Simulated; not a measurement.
## Run report: ZrHClOF$_{2}$, geometry relaxation

The run: geometry relaxation of ZrHClOF$_{2}$. Method and program: RHF/def2-SVP.

It belongs to a series of runs on one base structure; here: start relaxed.

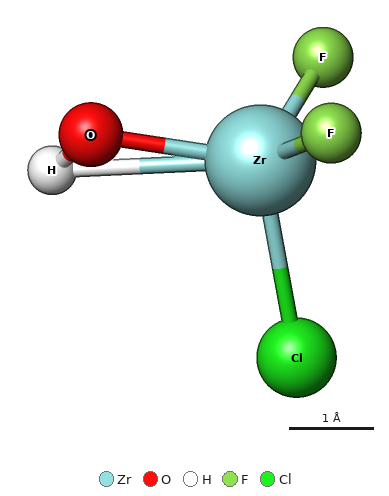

Figure 1. The starting structure (ball-and-stick view, seen at a tilt). Sticks mark near contacts. Bond lengths as drawn: Cl–Zr 2.52 Å, F–Zr 1.98 Å, H–O 1.01 Å, H–Zr 2.59 Å and O–Zr 2.07 Å.

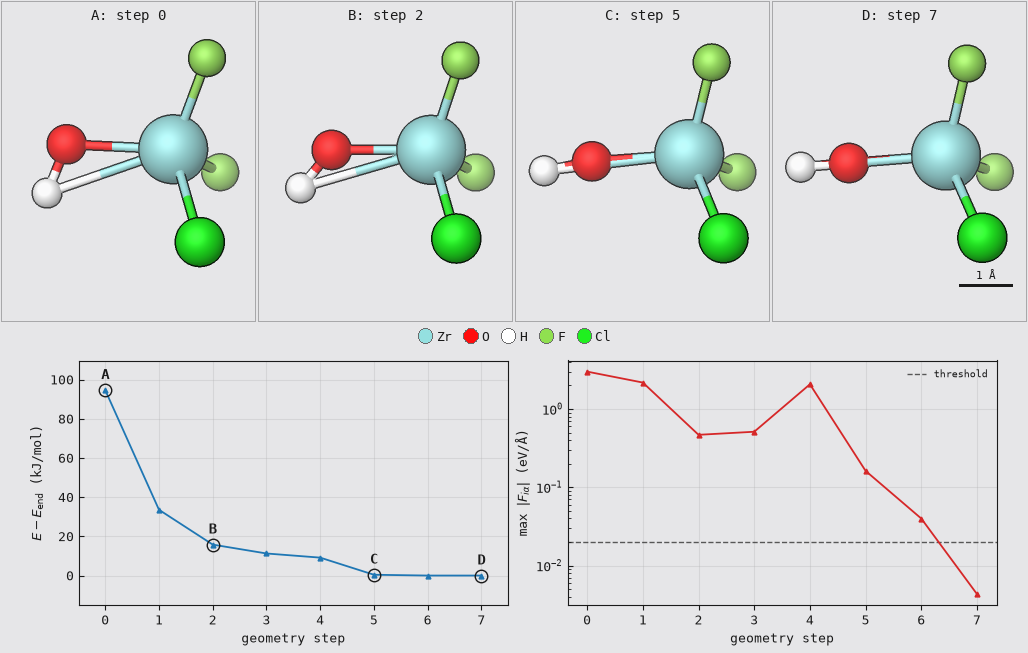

Figure 2. Frames of the relaxation (ball-and-stick view, seen at a tilt) above the curves, on which the letters mark them (the first geometry is step 0 here and step 1 in the log).

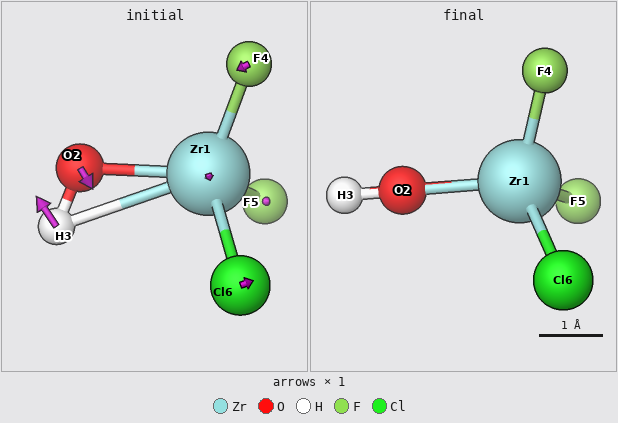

Figure 3. Before (left) and after (right) the relaxation, at one scale (ball-and-stick view, seen at a tilt). The pink arrows give the displacements, at true length. H3 moves most after the best rigid fit: 0.60 Å. Largest moves by element: H 0.60 Å, O 0.42 Å, F 0.24 Å, Cl 0.24 Å, Zr 0.13 Å. Distances before and after: Zr1–H3 2.589 → 2.836 Å, Zr1–O2 2.070 → 1.895 Å, Zr1–Cl6 2.518 → 2.388 Å, Zr1–F4 1.980 → 1.904 Å. Among the angles that change: Zr1–O2–H3 109.5° → 179.4°, Zr1–H3–O2 48.9° → 0.4°, O2–Zr1–H3 21.6° → 0.2°. The energy falls by 94.6 kJ/mol in 7 geometry steps. Largest force component: 3 eV/Å at the start, 0.0043 eV/Å at the end. (Atoms are counted from 1 in the order of the input.)

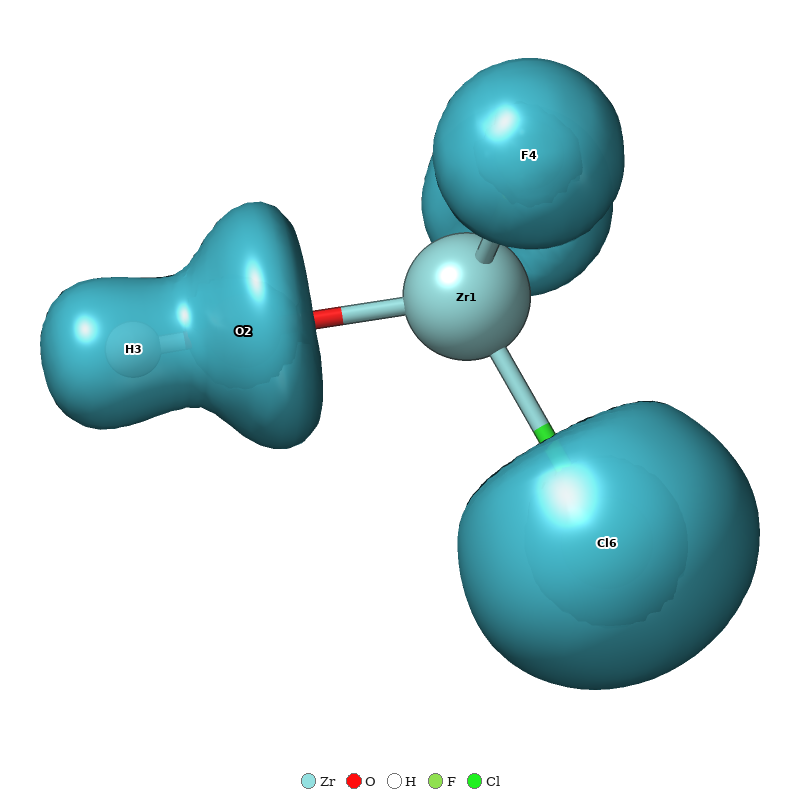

Figure 4. Isosurface of the electron localisation function at 0.75 (cyan), seen face on. Core shells and regions of very low density are left out. Values along some short contacts: Zr–O (1.89 Å): the ELF peaks at about 0.80 in the valence shell of O, 0.5 Å from its nucleus, and drops to about 0.20 between the two atoms. Zr–F (1.90 Å): the ELF peaks at about 0.85 in the valence shell of F, 0.5 Å from its nucleus, and drops to about 0.20 between the two atoms.

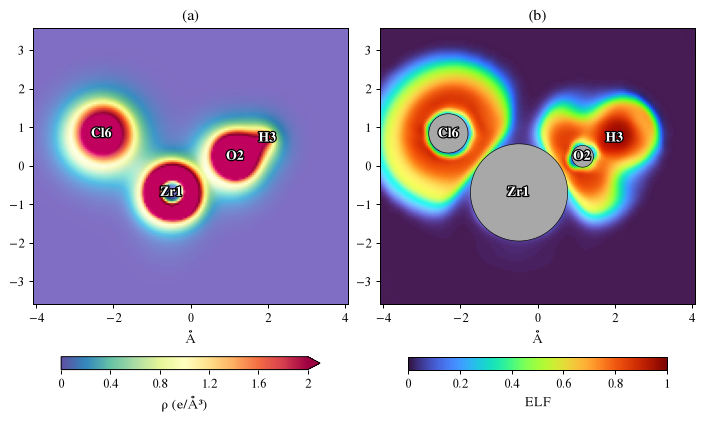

Figure 5. (a) total electron density; (b) electron localisation function on the plane of atoms O2, Zr1 and Cl6. Grey discs, where drawn, cover atomic cores.

These pictures come from the run below.

Input file
```yaml
crystal:
  periodic: [false, false, false]
  atoms:
    - { symbol: Zr, position_ang: [0.0, 0.0, 0.0] }
    - { symbol: O, position_ang: [0.0, 0.0, 2.07] }
    - { symbol: H, position_ang: [-0.9095, -0.2814, 2.4071] }
    - { symbol: F, position_ang: [1.8671, 0.0, -0.6593] }
    - { symbol: F, position_ang: [-0.9326, 1.6157, -0.6593] }
    - { symbol: Cl, position_ang: [-1.1869, -2.0563, -0.8392] }
basis:
  gaussian: { orbitals: def2-SVP }
hamiltonian:
  xc: hf
relax:
  f_tol: 0.02
  max_steps: 40
output:
  orbitals: {}
```

Command:
```bash
dft run input.yaml --threads 1 --pin off --max-ram 2048MiB --backend cpu --events-out ev --progress --plain --runs-dir out
```

Log
```
The last accepted step is kept in [file] (removed where the run ends without a failure and the disk answers)
Engine: dft, aarch64-unknown-linux-gnu
Functional definition: HF
  exchange = exact_x
  correlation = 0
994 factors; integrals over basis functions are off by at most 2.4e-4 eV
mean field evaluation 1: about -21225.1081 eV, gradient 5.9e1 eV
mean field evaluation 2: about -21225.1815 eV, gradient 6.0e1 eV
mean field evaluation 4: about -21232.3351 eV, gradient 2.5e0 eV
mean field evaluation 8: about -21232.3892 eV, gradient 1.1e-1 eV
mean field -21232.38928483 eV, -780.2759143870 hartree, gradient 6.6e-5 eV, S^2 0.000000; 0 other end points of the search recorded, 0 dependent functions left out
the calculation of the forces begins
reference -21232.38928483 eV, -780.2759143870 hartree; 28, 28 occupied and 68, 68 virtual orbitals, 994 factors
relax step   1: F+E_penalty+E_count = -21232.38928483 eV  Δ(F+E_penalty+E_count) = +0.000e0 eV  max|allowed force component| = 3.000e0 eV/Å  Δτ_max = 0.0000 Å  (39 SCF iters, accepted)
these checks for a lower state are left out or cut short: starts, cluster_reference, orbital_swaps, neighbouring_geometries, increment
994 factors; integrals over basis functions are off by at most 3.6e-4 eV
mean field evaluation 16: about -21233.0220 eV, gradient 7.7e-3 eV
mean field -21233.02201219 eV, -780.2991666887 hartree, gradient 9.1e-6 eV, S^2 0.000000; 0 other end points of the search recorded, 0 dependent functions left out
the calculation of the forces begins
reference -21233.02201219 eV, -780.2991666887 hartree; 28, 28 occupied and 68, 68 virtual orbitals, 994 factors
relax step   2: F+E_penalty+E_count = -21233.02201219 eV  Δ(F+E_penalty+E_count) = -6.327e-1 eV  max|allowed force component| = 2.175e0 eV/Å  Δτ_max = 0.1949 Å  (37 SCF iters, accepted)
these checks for a lower state are left out or cut short: starts, cluster_reference, orbital_swaps, neighbouring_geometries, increment
994 factors; integrals over basis functions are off by at most 3.4e-4 eV
mean field -21233.20628750 eV, -780.3059386816 hartree, gradient 1.2e-5 eV, S^2 0.000000; 0 other end points of the search recorded, 0 dependent functions left out
the calculation of the forces begins
reference -21233.20628750 eV, -780.3059386816 hartree; 28, 28 occupied and 68, 68 virtual orbitals, 994 factors
relax step   3: F+E_penalty+E_count = -21233.20628750 eV  Δ(F+E_penalty+E_count) = -1.843e-1 eV  max|allowed force component| = 4.677e-1 eV/Å  Δτ_max = 0.0817 Å  (38 SCF iters, accepted)
these checks for a lower state are left out or cut short: starts, cluster_reference, orbital_swaps, neighbouring_geometries, increment
994 factors; integrals over basis functions are off by at most 3.6e-4 eV
mean field evaluation 32: about -21233.0688 eV, gradient 7.9e-2 eV
mean field -21233.25325234 eV, -780.3076646075 hartree, gradient 1.2e-5 eV, S^2 0.000000; 0 other end points of the search recorded, 0 dependent functions left out
the calculation of the forces begins
reference -21233.25325234 eV, -780.3076646075 hartree; 28, 28 occupied and 68, 68 virtual orbitals, 994 factors
relax step   4: F+E_penalty+E_count = -21233.25325234 eV  Δ(F+E_penalty+E_count) = -4.696e-2 eV  max|allowed force component| = 5.119e-1 eV/Å  Δτ_max = 0.0931 Å  (38 SCF iters, accepted)
these checks for a lower state are left out or cut short: starts, cluster_reference, orbital_swaps, neighbouring_geometries, increment
994 factors; integrals over basis functions are off by at most 4.1e-4 eV
mean field -21233.27520655 eV, -780.3084714098 hartree, gradient 1.3e-5 eV, S^2 0.000000; 0 other end points of the search recorded, 0 dependent functions left out
the calculation of the forces begins
reference -21233.27520655 eV, -780.3084714098 hartree; 28, 28 occupied and 68, 68 virtual orbitals, 994 factors
relax step   5: F+E_penalty+E_count = -21233.27520655 eV  Δ(F+E_penalty+E_count) = -2.195e-2 eV  max|allowed force component| = 2.067e0 eV/Å  Δτ_max = 0.1971 Å  (37 SCF iters, accepted)
these checks for a lower state are left out or cut short: starts, cluster_reference, orbital_swaps, neighbouring_geometries, increment
994 factors; integrals over basis functions are off by at most 4.2e-4 eV
mean field -21233.36581717 eV, -780.3118012888 hartree, gradient 1.2e-5 eV, S^2 0.000000; 0 other end points of the search recorded, 0 dependent functions left out
the calculation of the forces begins
reference -21233.36581717 eV, -780.3118012888 hartree; 28, 28 occupied and 68, 68 virtual orbitals, 994 factors
relax step   6: F+E_penalty+E_count = -21233.36581717 eV  Δ(F+E_penalty+E_count) = -9.061e-2 eV  max|allowed force component| = 1.618e-1 eV/Å  Δτ_max = 0.1453 Å  (37 SCF iters, accepted)
these checks for a lower state are left out or cut short: starts, cluster_reference, orbital_swaps, neighbouring_geometries, increment
994 factors; integrals over basis functions are off by at most 4.3e-4 eV
mean field evaluation 64: about -21233.3700 eV, gradient 2.2e-4 eV
mean field -21233.36999581 eV, -780.3119548510 hartree, gradient 1.2e-5 eV, S^2 0.000000; 0 other end points of the search recorded, 0 dependent functions left out
the calculation of the forces begins
reference -21233.36999581 eV, -780.3119548510 hartree; 28, 28 occupied and 68, 68 virtual orbitals, 994 factors
relax step   7: F+E_penalty+E_count = -21233.36999581 eV  Δ(F+E_penalty+E_count) = -4.179e-3 eV  max|allowed force component| = 3.981e-2 eV/Å  Δτ_max = 0.0627 Å  (38 SCF iters, accepted)
these checks for a lower state are left out or cut short: starts, cluster_reference, orbital_swaps, neighbouring_geometries, increment
994 factors; integrals over basis functions are off by at most 4.3e-4 eV
mean field -21233.37005063 eV, -780.3119568654 hartree, gradient 1.3e-5 eV, S^2 0.000000; 0 other end points of the search recorded, 0 dependent functions left out
the calculation of the forces begins
reference -21233.37005063 eV, -780.3119568654 hartree; 28, 28 occupied and 68, 68 virtual orbitals, 994 factors
relax step   8: F+E_penalty+E_count = -21233.37005063 eV  Δ(F+E_penalty+E_count) = -5.481e-5 eV  max|allowed force component| = 4.316e-3 eV/Å  Δτ_max = 0.0047 Å  (38 SCF iters, accepted)
994 factors; integrals over basis functions are off by at most 4.3e-4 eV
mean field evaluation 96: about -21233.3701 eV, gradient 9.3e-5 eV
mean field -21233.37005063 eV, -780.3119568654 hartree, gradient 1.3e-5 eV, S^2 0.000000; 1 other end points of the search recorded, 0 dependent functions left out
the calculation of the forces begins
reference -21233.37005063 eV, -780.3119568654 hartree; 28, 28 occupied and 68, 68 virtual orbitals, 994 factors
Total energy: -21233.37005063 eV, -780.3119568654 hartree
Atom 0 at    -0.104086    -0.052371    -0.043781 Å, force     0.002138     0.002745    -0.003215 eV/Å
Atom 1 at    -0.344484    -0.093176     1.835416 Å, force    -0.000725    -0.000175     0.001587 eV/Å
Atom 2 at    -0.469819    -0.121784     2.768162 Å, force     0.000171    -0.000277     0.001804 eV/Å
Atom 3 at     1.757723    -0.018349    -0.439020 Å, force    -0.004316     0.000777    -0.000101 eV/Å
Atom 4 at    -0.893991     1.531666    -0.744130 Å, force     0.002677    -0.003114     0.000220 eV/Å
Atom 5 at    -1.107242    -1.967987    -1.057347 Å, force     0.000055     0.000044    -0.000296 eV/Å
Dipole moment:    -0.052065     0.039684     0.650351 e Å
```

Trajectory as extended XYZ (Å, eV, eV/Å), 8 frames, from step=1 to step=8
```
6
Properties=species:S:1:pos:R:3:forces:R:3 step=1 energy=-21232.38929
Zr    0.0000    0.0000    0.0000    0.6978   0.3827   0.6896
O     0.0000    0.0000    2.0700   -3.0003  -0.9376  -2.5106
H    -0.9095   -0.2814    2.4071    2.6920   0.8372  -0.4376
F     1.8671    0.0000   -0.6593   -2.2389   0.0305   0.8065
F    -0.9326    1.6157   -0.6593    1.0217  -1.8705   0.7743
Cl   -1.1869   -2.0563   -0.8392    0.8277   1.5577   0.6778
6
Properties=species:S:1:pos:R:3:forces:R:3 step=2 energy=-21233.02201
Zr   -0.0009   -0.0322   -0.0024    0.6219   0.9041  -0.1239
O    -0.0634   -0.0353    1.8962   -2.1746  -0.6558   1.7868
H    -0.8677   -0.2677    2.4204    1.9371   0.5703  -0.6966
F     1.7779   -0.0014   -0.6152    0.7823  -0.0026  -0.2073
F    -0.8960    1.5098   -0.6204   -0.3485   0.5238  -0.2166
Cl   -1.1118   -1.8952   -0.7594   -0.8182  -1.3397  -0.5424
6
Properties=species:S:1:pos:R:3:forces:R:3 step=3 energy=-21233.20629
Zr   -0.0019   -0.0244   -0.0216    0.1680   0.1694   0.2890
O    -0.0896   -0.0500    1.9060   -0.4677  -0.1246  -0.3908
H    -0.8205   -0.2436    2.4798    0.3299   0.0942   0.2280
F     1.8129    0.0125   -0.5867    0.0538  -0.0035  -0.0097
F    -0.9106    1.5258   -0.6458   -0.0043   0.0173  -0.0218
Cl   -1.1522   -1.9423   -0.8124   -0.0796  -0.1528  -0.0948
6
Properties=species:S:1:pos:R:3:forces:R:3 step=4 energy=-21233.25325
Zr   -0.0156   -0.0274   -0.0277    0.0773  -0.0277   0.1914
O    -0.1169   -0.0529    1.8933   -0.5119  -0.1358  -0.2551
H    -0.7753   -0.2199    2.5577    0.3994   0.1099   0.0294
F     1.8106    0.0074   -0.5661   -0.0538   0.0034   0.0150
F    -0.9129    1.5252   -0.6662    0.0319  -0.0236   0.0029
Cl   -1.1518   -1.9545   -0.8718    0.0571   0.0737   0.0164
6
Properties=species:S:1:pos:R:3:forces:R:3 step=5 energy=-21233.27521
Zr   -0.0473   -0.0372   -0.0467    0.0074  -0.1401   0.0000
O    -0.2061   -0.0775    1.8477   -1.3123  -0.2547   2.0122
H    -0.6682   -0.1710    2.7159    1.2682   0.2572  -2.0672
F     1.7968    0.0017   -0.5293   -0.0769  -0.0008   0.0181
F    -0.9018    1.5318   -0.7041    0.0185  -0.0129  -0.0075
Cl   -1.1352   -1.9698   -0.9641    0.0950   0.1513   0.0445
6
Properties=species:S:1:pos:R:3:forces:R:3 step=6 energy=-21233.36582
Zr   -0.0785   -0.0469   -0.0460   -0.0773   0.0464   0.0581
O    -0.3121   -0.0837    1.8363   -0.0585  -0.0339   0.0943
H    -0.5296   -0.1482    2.7532    0.0843   0.0315  -0.1618
F     1.7787   -0.0083   -0.4698   -0.0302  -0.0074   0.0102
F    -0.8985    1.5283   -0.7363    0.0492  -0.0478   0.0099
Cl   -1.1218   -1.9632   -1.0180    0.0326   0.0113  -0.0107
6
Properties=species:S:1:pos:R:3:forces:R:3 step=7 energy=-21233.37000
Zr   -0.1022   -0.0522   -0.0434    0.0101   0.0208  -0.0176
O    -0.3418   -0.0926    1.8355   -0.0087  -0.0032   0.0398
H    -0.4744   -0.1223    2.7677    0.0077   0.0012  -0.0253
F     1.7595   -0.0194   -0.4417   -0.0151   0.0027   0.0038
F    -0.8958    1.5309   -0.7429    0.0106  -0.0108   0.0038
Cl   -1.1071   -1.9664   -1.0558   -0.0045  -0.0109  -0.0045
6
Properties=species:S:1:pos:R:3:forces:R:3 step=8 energy=-21233.37005
Zr   -0.1041   -0.0524   -0.0438    0.0021   0.0027  -0.0032
O    -0.3445   -0.0932    1.8354   -0.0007  -0.0002   0.0016
H    -0.4698   -0.1218    2.7682    0.0002  -0.0003   0.0018
F     1.7577   -0.0183   -0.4390   -0.0043   0.0008  -0.0001
F    -0.8940    1.5317   -0.7441    0.0027  -0.0031   0.0002
Cl   -1.1072   -1.9680   -1.0573    0.0001   0.0000  -0.0003
```

Key numbers

| quantity | value |
| --- | --- |
| outcome | converged |
| total energy | −21233.3701 eV |
| mean-field energy | −21233.3701 eV |
| largest force (length of the vector) at the end | 0.005 eV/Å |
| hardware | 1 thread of Arm Neoverse V2, 24 GiB of memory available, shared host |
| wall time | 22 s |
| peak memory | 0.18 GiB |
